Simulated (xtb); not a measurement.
**ZrO2: calculation of the molecule and its ions**

System: ZrO2, SMILES [O]=[Zr]=[O].
Method: GFN2-xTB, GBSA solvent h2o (xtb 6.7.1).

The geometry comes from this level: PBE0-D4/def2-TZVP.

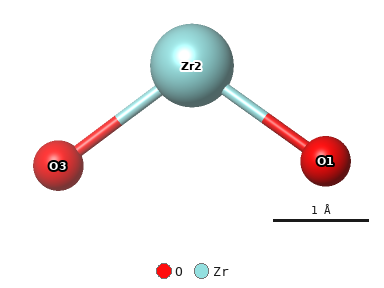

Figure 1. The structure (ball-and-stick view, seen at an oblique angle; atoms are numbered from 1 in the order of the input). Sticks mark near contacts.

The input (mol.coord):
```
$coord
      1.236825748568      2.366881971094      0.733969626805  o
      0.658569554432     -0.910281074232      0.664805650643  zr
     -1.895395303000     -1.456600896862     -1.398586304836  o
$end
```

Machine: 1 thread of Intel Xeon @ 2.50GHz (Skylake/Cascade Lake), 16 GiB of memory available, shared host.

Launched with:
```bash
xtb mol.coord --gbsa h2o bar1M --acc 0.3 --wbo --json --gfn 2 --uhf 0 --vipea --parallel 1 > xtb.out 2> xtb.err
```

The program's output:
```
* xtb version 6.7.1
   ID    Z sym.   atoms
    1    8 o      1, 3
    2   40 zr     2

           -------------------------------------------------
          |                Calculation Setup                |
           -------------------------------------------------

          program call               : xtb mol.coord --gbsa h2o bar1M --acc 0.3 --wbo --json --gfn 2 --uhf 0 --vipea --parallel 1
          coordinate file            : mol.coord
          omp threads                :                     1

           -------------------------------------------------
          |                 G F N 2 - x T B                 |
           -------------------------------------------------

      * Hamiltonian:
        H0-scaling (s, p, d)           1.850000    2.230000    2.230000
        zeta-weighting                 0.500000
      * Dispersion:
        s8                             2.700000
        a1                             0.520000
        a2                             5.000000
        s9                             5.000000
      * Repulsion:
        kExp                           1.500000    1.000000
        rExp                           1.000000
      * Coulomb:
        alpha                          2.000000
        third order                    shell-resolved
        anisotropic                    true
        a3                             3.000000
        a5                             4.000000
        cn-shift                       1.200000
        cn-exp                         4.000000
        max-rad                        5.000000

      * Solvation model:               GBSA
        Solvent                        h2o
        Parameter file                 internal GFN2-xTB/GBSA
        Dielectric constant                8.0200E+01
        Reference state                gsolv [1 bar gas/1 M solution]
        Free energy shift                  4.8887E-03 Eh       3.0677E+00 kcal/mol
        Temperature                        2.9815E+02 K
        Density                            1.0000E+00 kg/L
        Solvent mass                       1.8000E+01 g/mol
        Interaction kernel             Still
        Born radius scaling (c1)           1.5524E+00
        Born radii integrator          GBOBC
        Born offset                        2.4628E-02 a0       4.6540E-02 AA
        H-bond correction              true
        Ion screening                  false
        Surface tension                    1.0000E-05 Eh       1.5569E+01 dyn/cm
        Grid points                               230 per atom

          ...................................................
          :                      SETUP                      :
          :.................................................:
          :  # basis functions                  18          :
          :  # atomic orbitals                  17          :
          :  # shells                            7          :
          :  # electrons                        16          :
          :  max. iterations                   250          :
          :  Hamiltonian                  GFN2-xTB          :
          :  restarted?                      false          :
          :  GBSA solvation                   true          :
          :  PC potential                    false          :
          :  electronic temp.          300.0000000     K    :
          :  accuracy                    0.3000000          :
          :  -> integral cutoff          0.3022879E+02      :
          :  -> integral neglect         0.3000000E-08      :
          :  -> SCF convergence          0.3000000E-06 Eh   :
          :  -> wf. convergence          0.3000000E-04 e    :
          :  Broyden damping             0.4000000          :
          :  net charge                          0          :
          :  unpaired electrons                  0          :
          ...................................................

 iter      E             dE          RMSdq      gap      omega  full diag
   1     -9.5755159 -0.957552E+01  0.240E+01    1.15       0.0  T
   2     -9.6222355 -0.467196E-01  0.154E+01    3.02       1.0  T
   3     -9.5227020  0.995335E-01  0.106E+01    0.88       1.0  T
   4     -9.6654045 -0.142703E+00  0.139E+00    2.17       1.0  T
   5     -9.6650341  0.370447E-03  0.826E-01    2.10       1.0  T
   6     -9.6654489 -0.414835E-03  0.234E-01    2.22       1.0  T
   7     -9.6654768 -0.278878E-04  0.167E-01    2.19       1.0  T
   8     -9.6654776 -0.768688E-06  0.157E-02    2.19       3.7  T
   9     -9.6654781 -0.487090E-06  0.517E-03    2.19      11.2  T
  10     -9.6654781 -0.185621E-08  0.467E-04    2.19     123.7  T
  11     -9.6654781 -0.198863E-09  0.143E-04    2.19     402.9  T
  12     -9.6654781 -0.403233E-12  0.711E-05    2.19     811.6  T

   *** convergence criteria satisfied after 12 iterations ***

         #    Occupation            Energy/Eh            Energy/eV
      -------------------------------------------------------------
         1        2.0000           -0.7134358             -19.4136
         2        2.0000           -0.6624386             -18.0259
         3        2.0000           -0.4806839             -13.0801
         4        2.0000           -0.4500119             -12.2454
         5        2.0000           -0.4376998             -11.9104
         6        2.0000           -0.4290158             -11.6741
         7        2.0000           -0.4212002             -11.4614
         8        2.0000           -0.4121757             -11.2159 (HOMO)
         9                         -0.3316087              -9.0235 (LUMO)
        10                         -0.2934082              -7.9840
        11                         -0.2785123              -7.5787
        12                         -0.2706422              -7.3645
        13                         -0.1954483              -5.3184
       ...                                ...                  ...
        17                          0.2664640               7.2509
      -------------------------------------------------------------
                  HL-Gap            0.0805670 Eh            2.1923 eV
             Fermi-level           -0.3718922 Eh          -10.1197 eV

 SCC (total)                   0 d,  0 h,  0 min,  0.003 sec
 SCC setup                      ...        0 min,  0.000 sec (  5.148%)
 Dispersion                     ...        0 min,  0.000 sec (  0.660%)
 classical contributions        ...        0 min,  0.000 sec (  0.341%)
 integral evaluation            ...        0 min,  0.000 sec ( 14.569%)
 iterations                     ...        0 min,  0.002 sec ( 57.107%)
 molecular gradient             ...        0 min,  0.001 sec ( 19.480%)
 printout                       ...        0 min,  0.000 sec (  2.334%)

         :::::::::::::::::::::::::::::::::::::::::::::::::::::
         ::                     SUMMARY                     ::
         :::::::::::::::::::::::::::::::::::::::::::::::::::::
         :: total energy              -9.612641155056 Eh    ::
         :: total w/o Gsasa/hb        -9.618701465180 Eh    ::
         :: gradient norm              0.029563697000 Eh/a0 ::
         :: HOMO-LUMO gap              2.192338890299 eV    ::
         ::.................................................::
         :: SCC energy                -9.665478073135 Eh    ::
         :: -> isotropic ES            0.109479621778 Eh    ::
         :: -> anisotropic ES          0.023101447506 Eh    ::
         :: -> anisotropic XC         -0.022259788308 Eh    ::
         :: -> dispersion             -0.001351872400 Eh    ::
         :: -> Gsolv                  -0.003490477193 Eh    ::
         ::    -> Gelec               -0.009550787317 Eh    ::
         ::    -> Gsasa                0.003321597999 Eh    ::
         ::    -> Ghb                 -0.002149977339 Eh    ::
         ::    -> Gshift               0.004888689463 Eh    ::
         :: repulsion energy           0.052836918079 Eh    ::
         :: add. restraining           0.000000000000 Eh    ::
         :: total charge               0.000000000000 e     ::
         :::::::::::::::::::::::::::::::::::::::::::::::::::::

           -------------------------------------------------
          |        vertical delta SCC IP calculation        |
           -------------------------------------------------

 iter      E             dE          RMSdq      gap      omega  full diag
   1     -9.1605854 -0.916059E+01  0.481E+00    2.19       0.0  T
   2     -9.1772228 -0.166374E-01  0.289E+00    3.30       1.0  T
   3     -9.1820048 -0.478196E-02  0.162E+00    2.95       1.0  T
   4     -9.1824987 -0.493955E-03  0.719E-01    3.06       1.0  T
   5     -9.1824695  0.292603E-04  0.215E-01    3.13       1.0  T
   6     -9.1823215  0.147991E-03  0.281E-01    3.09       1.0  T
   7     -9.1825175 -0.196008E-03  0.131E-01    3.07       1.0  T
   8     -9.1825372 -0.196626E-04  0.159E-02    3.10       3.6  T
   9     -9.1825371  0.434260E-07  0.132E-02    3.10       4.4  T
  10     -9.1825374 -0.231053E-06  0.135E-03    3.10      42.9  T
  11     -9.1825374 -0.153329E-08  0.239E-04    3.10     242.0  T
  12     -9.1825374 -0.480327E-10  0.110E-05    3.10    5245.7  T
     SCC iter.                  ...        0 min,  0.001 sec
     gradient                   ...        0 min,  0.001 sec
------------------------------------------------------------------------
empirical IP shift (eV):    4.8455
delta SCC IP (eV):    8.2960
------------------------------------------------------------------------
           -------------------------------------------------
          |        vertical delta SCC EA calculation        |
           -------------------------------------------------

 iter      E             dE          RMSdq      gap      omega  full diag
   1     -9.9238442 -0.992384E+01  0.135E+01    1.32       0.0  T
   2     -9.9367190 -0.128748E-01  0.981E+00    1.11       1.0  T
   3     -9.9431809 -0.646189E-02  0.294E+00    0.79       1.0  T
   4     -9.9394731  0.370775E-02  0.231E+00    0.85       1.0  T
   5     -9.9445425 -0.506933E-02  0.364E-01    0.83       1.0  T
   6     -9.9447273 -0.184875E-03  0.153E-01    0.84       1.0  T
   7     -9.9447213  0.601925E-05  0.659E-02    0.84       1.0  T
   8     -9.9447286 -0.728869E-05  0.225E-02    0.84       2.6  T
   9     -9.9447288 -0.213091E-06  0.292E-03    0.84      19.8  T
  10     -9.9447288 -0.151566E-09  0.823E-04    0.84      70.2  T
  11     -9.9447288  0.230518E-10  0.353E-04    0.84     163.5  T
  12     -9.9447288 -0.231797E-10  0.249E-04    0.84     232.0  T
  13     -9.9447288 -0.171134E-10  0.143E-04    0.84     404.0  T
     SCC iter.                  ...        0 min,  0.001 sec
     gradient                   ...        0 min,  0.001 sec
------------------------------------------------------------------------
empirical EA shift (eV):    4.8455
delta SCC EA (eV):    2.7533
------------------------------------------------------------------------
           -------------------------------------------------
          |                Property Printout                |
           -------------------------------------------------

    * Orbital Energies and Occupations

         #    Occupation            Energy/Eh            Energy/eV
      -------------------------------------------------------------
         1        2.0000           -0.6037743             -16.4295
         2        2.0000           -0.5701962             -15.5158
         3        2.0000           -0.3710906             -10.0979
         4        2.0000           -0.3455040              -9.4016
         5        2.0000           -0.3350007              -9.1158
         6        2.0000           -0.3251381              -8.8475
         7        2.0000           -0.3205543              -8.7227
         8        2.0000           -0.3114339              -8.4745
         9        1.0000           -0.2305726              -6.2742 (HOMO)
        10                         -0.1998001              -5.4368 (LUMO)
        11                         -0.1809588              -4.9241
        12                         -0.1767462              -4.8095
        13                         -0.0982056              -2.6723
        14                         -0.0012833              -0.0349
        15                          0.0714047               1.9430
        16                          0.3722357              10.1290
        17                          0.3986866              10.8488
      -------------------------------------------------------------
                  HL-Gap            0.0307725 Eh            0.8374 eV
             Fermi-level           -0.2430948 Eh           -6.6149 eV

     #   Z          covCN         q      C6AA      α(0)
     1   8 o        0.702    -0.696    28.699     7.178
     2  40 zr       1.405     0.392   495.736    50.994
     3   8 o        0.702    -0.696    28.698     7.178

 Mol. C6AA /au·bohr⁶  :       1038.769071
 Mol. C8AA /au·bohr⁸  :     109286.965563
 Mol. α(0) /au        :         65.349231

Wiberg/Mayer (AO) data.
largest (>0.10) Wiberg bond orders for each atom

 ---------------------------------------------------------------------------
     #   Z sym  total        # sym  WBO       # sym  WBO       # sym  WBO
 ---------------------------------------------------------------------------
     1   8 o    2.096 --     2 zr   1.998
     2  40 zr   3.996 --     3 o    1.998     1 o    1.998
     3   8 o    2.096 --     2 zr   1.998
 ---------------------------------------------------------------------------

Topologies differ in total number of bonds
Writing topology from bond orders to xtbtopo.mol

molecular dipole:
                 x           y           z       tot (Debye)
 q only:        0.717      -0.991       0.723
   full:        1.533      -2.118       1.547       7.721
molecular quadrupole (traceless):
                xx          xy          yy          xz          yz          zz
 q only:       -0.088      -6.292      -2.572      -3.458      -4.297       2.660
  q+dip:       -0.589      -8.494      -1.584      -1.802      -6.532       2.173
   full:       -0.587      -9.781      -2.192      -2.634      -7.379       2.779

           -------------------------------------------------
          | TOTAL ENERGY               -9.891891907351 Eh   |
          | GRADIENT NORM               0.046056525047 Eh/α |
          | HOMO-LUMO GAP               0.837361125991 eV   |
           -------------------------------------------------

------------------------------------------------------------------------
------------------------------------------------------------------------
 total:
 *  cpu-time:     0 d,  0 h,  0 min,  0.017 sec
 * ratio c/w:     1.000 speedup
 SCF:
 *  cpu-time:     0 d,  0 h,  0 min,  0.007 sec
 * ratio c/w:     1.000 speedup
```

Standard error:
```
normal termination of xtb
```

Summary:

- outcome: converged
- electrons treated: 16
- total energy: −9.612641 hartree
- dispersion energy: −0.001352 hartree
- solvation energy: −0.003490 hartree
- basis functions: 18
- peak memory: 0.072 GiB

Notes:

Settings chosen away from the usual ones: method = gfn2-xtb; task = vipea; x = {"accuracy": 0.3}; partner = base; sm = GBSA; solvent = h2o.
